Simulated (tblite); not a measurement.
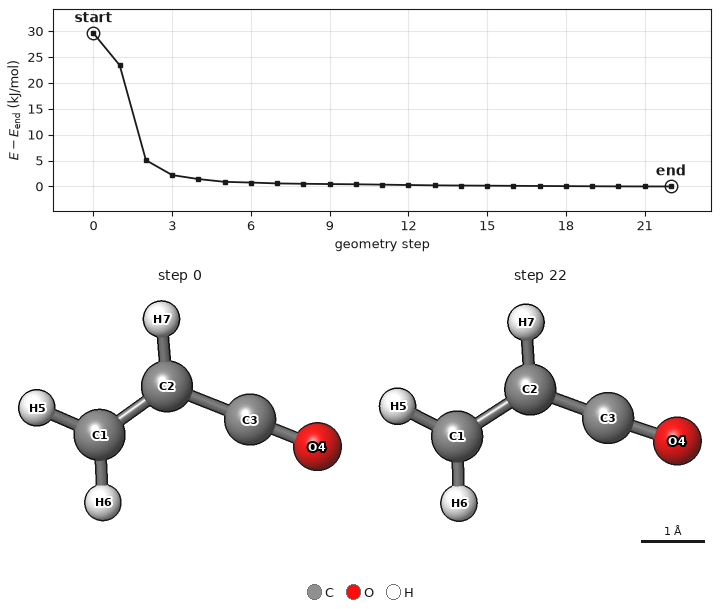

First and last geometry of a relaxation of C3H3O (multiplicity 2), with the history of the run. Style: ball-and-stick. Shown face on.

Theory: GFN2-xTB geometry optimisation, gas phase (tblite 0.8.0). 

> What do the curves and the structures tell?

It converged. O4 moves most after the best rigid fit: 0.091 Å. By element the largest moves are O 0.091 Å, H 0.089 Å, C 0.073 Å. Near-neighbour distances that change, for instance: C2–C3 1.433 → 1.328 Å, C1–C2 1.326 → 1.388 Å, C1–H5 1.095 → 1.071 Å, C1–H6 1.089 → 1.072 Å. Among the angles between lasting bonds that change: C1–C2–C3 122.2° → 126.9°, C3–C2–H7 116.7° → 114.1°, H5–C1–H6 116.5° → 118.8°. The energy falls by 29.6 kJ/mol in 22 geometry steps. The run took 0.05 s on 1 thread of Arm Neoverse V1, on a shared host.
